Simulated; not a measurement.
**CH$_{2}$FSi$_{2}$: a changed input and its effect**

System: CH$_{2}$FSi$_{2}$, charge +1, SMILES F[SiH+]C#[SiH].
Method of the first run: RHF-CCSD(T), frozen core/def2-TZVPP.

The geometry comes from this level: PBE0-D4/def2-TZVP. Text and figures count atoms from 1; the logs count them from 0 in places.

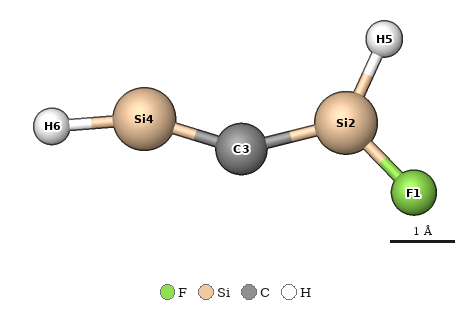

Fig. 1: The structure (ball-and-stick view, seen on its broad side; atoms are numbered from 1 in the order of the input). Bond lengths as drawn: C–Si 1.62 to 1.71 Å, F–Si 1.55 Å and H–Si 1.47 Å.

### Input file, the first run
```yaml
crystal:
  periodic: [false, false, false]
  atoms:
    - {symbol: F, position_ang: [-0.801936, -2.344731, 0.863777]}
    - {symbol: Si, position_ang: [-0.512429, -0.819974, 0.881646]}
    - {symbol: C, position_ang: [0.180684, -0.060929, -0.485070]}
    - {symbol: Si, position_ang: [0.725668, 1.290087, -1.187177]}
    - {symbol: H, position_ang: [-0.903752, -0.214238, 2.157020]}
    - {symbol: H, position_ang: [1.311764, 2.149785, -2.230206]}
basis:
  gaussian: {orbitals: def2-TZVPP}
total_charge: 1
correlation: {method: ccsd_t}
```

Launched with:
```bash
dft run in.yaml --threads 2 --pin off --events-out ev --progress --plain --max-ram 4352MiB
```

Hardware: 2 threads of Intel Xeon @ 2.50GHz, 11 GiB of memory available, shared host.

### Output (the first run)
```
Functional definition: HF
  exchange = exact_x
  correlation = 0
1045 factors; integrals over basis functions are off by at most 9.6e-4 eV
mean field evaluation 1: about -19474.8995 eV, gradient 6.9e1 eV
mean field evaluation 2: about -19475.1000 eV, gradient 6.9e1 eV
mean field evaluation 4: about -19485.1371 eV, gradient 8.2e0 eV
mean field evaluation 8: about -19485.3909 eV, gradient 8.5e-1 eV
mean field evaluation 16: about -19485.3971 eV, gradient 2.8e-6 eV
mean field evaluation 32: about -19464.7999 eV, gradient 5.8e1 eV
mean field -19485.39713611 eV, -716.0751370753 hartree, gradient 2.8e-6 eV, S^2 0.000000; 1 other end points of the search recorded, 0 dependent functions left out; unrestricted orbitals would lower it
12 core orbitals not correlated: weight in the atoms' cores, before any rotation towards them, 1.000 or more for the frozen orbitals, at most 0.000 for the correlated occupied ones
reference -19485.39713611 eV, -716.0751370753 hartree; 10, 10 occupied and 152, 152 virtual orbitals, 1045 factors
second order -16.46298573 eV of doubles, -0.00000000 eV of singles
cycle   1  -16.33987325 eV  change    1.2e-1 eV  update   1.2e-1
cycle   2  -16.83053197 eV  change   -4.9e-1 eV  update   4.2e-2
cycle   3  -16.98072628 eV  change   -1.5e-1 eV  update   2.3e-2
cycle   4  -16.96867432 eV  change    1.2e-2 eV  update   6.4e-3
cycle   5  -16.96570150 eV  change    3.0e-3 eV  update   3.4e-3
cycle   6  -16.96753429 eV  change   -1.8e-3 eV  update   1.1e-3
cycle   7  -16.96778007 eV  change   -2.5e-4 eV  update   5.2e-4
cycle   8  -16.96765389 eV  change    1.3e-4 eV  update   2.4e-4
cycle   9  -16.96769969 eV  change   -4.6e-5 eV  update   1.0e-4
cycle  10  -16.96775325 eV  change   -5.4e-5 eV  update   4.0e-5
cycle  11  -16.96769122 eV  change    6.2e-5 eV  update   1.7e-5
cycle  12  -16.96769899 eV  change   -7.8e-6 eV  update   7.2e-6
perturbative correction -0.82125725 eV, -0.0301806472 hartree
Total energy: -19503.18609235 eV, -716.7288691594 hartree
```

For the second run the input was changed thus:
```diff
-    - {symbol: F, position_ang: [-0.801936, -2.344731, 0.863777]}
-    - {symbol: Si, position_ang: [-0.512429, -0.819974, 0.881646]}
-    - {symbol: C, position_ang: [0.180684, -0.060929, -0.485070]}
-    - {symbol: Si, position_ang: [0.725668, 1.290087, -1.187177]}
-    - {symbol: H, position_ang: [-0.903752, -0.214238, 2.157020]}
-    - {symbol: H, position_ang: [1.311764, 2.149785, -2.230206]}
+    - {symbol: F, position_ang: [-0.797641, -2.351868, 0.848639]}
+    - {symbol: Si, position_ang: [-0.510246, -0.826868, 0.876420]}
+    - {symbol: C, position_ang: [0.179953, -0.057128, -0.485615]}
+    - {symbol: Si, position_ang: [0.722814, 1.299183, -1.178859]}
+    - {symbol: H, position_ang: [-0.900604, -0.230153, 2.156428]}
+    - {symbol: H, position_ang: [1.305724, 2.166833, -2.217012]}
```

What does this change do to the results?

The energy is the same within 0.01 kcal/mol.

### Output (the second run)
```
Functional definition: HF
  exchange = exact_x
  correlation = 0
1045 factors; integrals over basis functions are off by at most 9.6e-4 eV
mean field evaluation 1: about -19474.8999 eV, gradient 6.9e1 eV
mean field evaluation 2: about -19475.1004 eV, gradient 6.9e1 eV
mean field evaluation 4: about -19485.1375 eV, gradient 8.2e0 eV
mean field evaluation 8: about -19485.3911 eV, gradient 8.5e-1 eV
mean field evaluation 16: about -19485.3973 eV, gradient 2.8e-6 eV
mean field evaluation 32: about -19464.7945 eV, gradient 5.8e1 eV
mean field -19485.39730581 eV, -716.0751433118 hartree, gradient 2.8e-6 eV, S^2 0.000000; 1 other end points of the search recorded, 0 dependent functions left out; unrestricted orbitals would lower it
12 core orbitals not correlated: weight in the atoms' cores, before any rotation towards them, 1.000 or more for the frozen orbitals, at most 0.000 for the correlated occupied ones
reference -19485.39730581 eV, -716.0751433118 hartree; 10, 10 occupied and 152, 152 virtual orbitals, 1045 factors
second order -16.46271098 eV of doubles, -0.00000000 eV of singles
cycle   1  -16.33975663 eV  change    1.2e-1 eV  update   1.2e-1
cycle   2  -16.83035771 eV  change   -4.9e-1 eV  update   4.2e-2
cycle   3  -16.98052758 eV  change   -1.5e-1 eV  update   2.3e-2
cycle   4  -16.96847145 eV  change    1.2e-2 eV  update   6.3e-3
cycle   5  -16.96549892 eV  change    3.0e-3 eV  update   3.4e-3
cycle   6  -16.96733169 eV  change   -1.8e-3 eV  update   1.1e-3
cycle   7  -16.96757820 eV  change   -2.5e-4 eV  update   5.2e-4
cycle   8  -16.96745141 eV  change    1.3e-4 eV  update   2.4e-4
cycle   9  -16.96749724 eV  change   -4.6e-5 eV  update   1.0e-4
cycle  10  -16.96755085 eV  change   -5.4e-5 eV  update   4.0e-5
cycle  11  -16.96748889 eV  change    6.2e-5 eV  update   1.7e-5
cycle  12  -16.96749646 eV  change   -7.6e-6 eV  update   7.2e-6
perturbative correction -0.82117589 eV, -0.0301776575 hartree
Total energy: -19503.18597817 eV, -716.7288649633 hartree
```

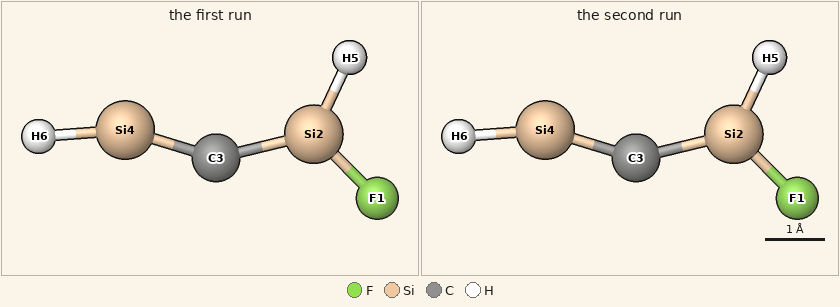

Fig. 2: The two input geometries at one scale (ball-and-stick view, seen at a tilt). The atoms keep their places after the best rigid fit (all moves are under 0.005 Å).

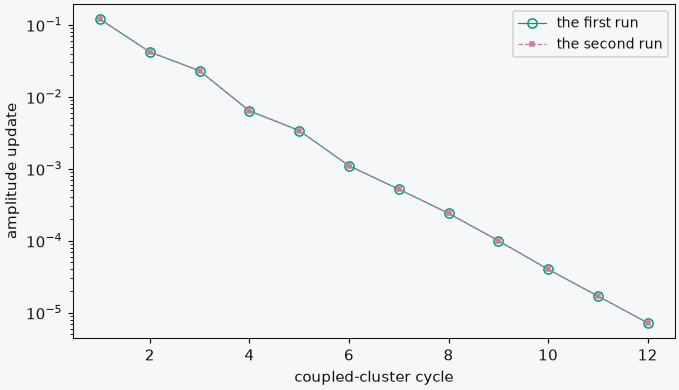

Fig. 3: Convergence of the two runs: amplitude update against the coupled-cluster cycle. The first run takes 12 cycles in all, and the second run takes 12.

### The two runs side by side

| quantity | the first run | the second run |
| --- | --- | --- |
| outcome | converged | converged |
| total energy (hartree) | −716.728869 | −716.728865 |
| basis functions | 174 | 174 |
| wall time (shared host) | 33 s | 27 s |
